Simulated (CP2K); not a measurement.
Consider vinylsilane at its PBE geometry (Å).

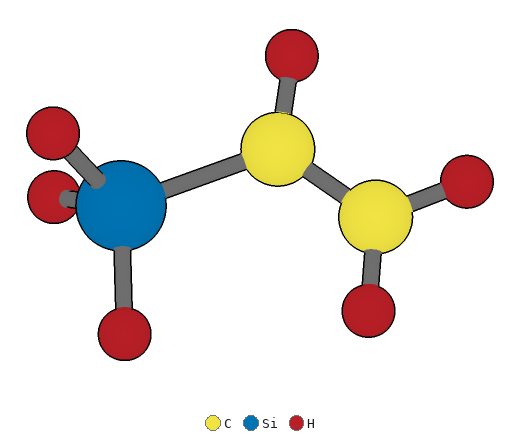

The molecule (carbon yellow, silicon blue, hydrogen red).

```xyz
9

C     1.5104   -0.1403   -0.3387
C     0.5035    0.1005    0.5158
Si   -1.2898    0.0569    0.0228
H     1.3299   -0.3817   -1.3893
H     2.5568   -0.1072   -0.0248
H     0.7593    0.3367    1.5550
H    -2.0384   -0.9600    0.8198
H    -1.3889   -0.2824   -1.4260
H    -1.9429    1.3776    0.2654
```

Method: CP2K XAS_TDP, all-electron GAPW, PBEh(45%), aug-pc-1, TDA, ZORA, spin–orbit coupling.

Q: Predict the bright core excitations at the Si L₂,₃ edge.

Leading lines: Si3 101.28 eV. The leading line of an atom is its first one with 35 % of the strongest within 2.5 eV of its lowest line over the strength cut. 

The first six lines of each atom computed with a strength over 0.0003:

```
                     atom  energy (eV)  states  strength, one atom
Si3 (bonded to C and 3 H)       100.72       3              0.0003
                                100.80       2              0.0020
                                100.86       1              0.0033
                                101.21       2              0.0005
                                101.28       1              0.0063
                                101.33       2              0.0005
```

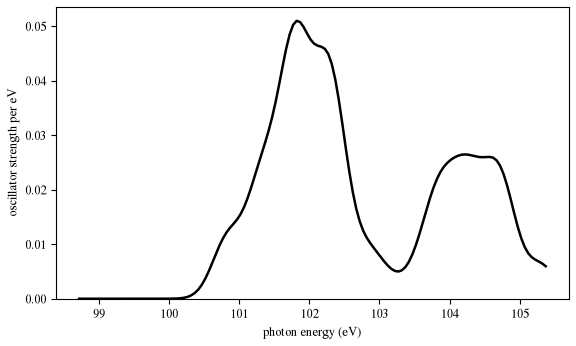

All atoms added, broadened by 0.5 eV.

Lines are vertical, at one geometry, with no vibrational structure. Without a correction of the core level, line positions, and the gaps between valence and Rydberg lines, follow the share of exact exchange. Rydberg lines, and the discretised continuum above threshold, depend on the basis and the box.

Run time: 42 s on 2 threads of Arm Neoverse V2, shared host (CP2K, core-level spectrum, PBEh(45%), all-electron, C2H6Si, 9 atoms, basis aug-pc-1).

[Banner, clock and machine lines of the logs are left out without a mark of their own.]

[Logs are printed without paths, hosts, clocks, repeated set-up lines and the standing remarks that a program may print on its own settings, such as how far it seeks lower states.]

[Hosts, paths, dates, database ids (printed as entryN), source tags and the programs' standing remarks are cut or masked in the printed files.]
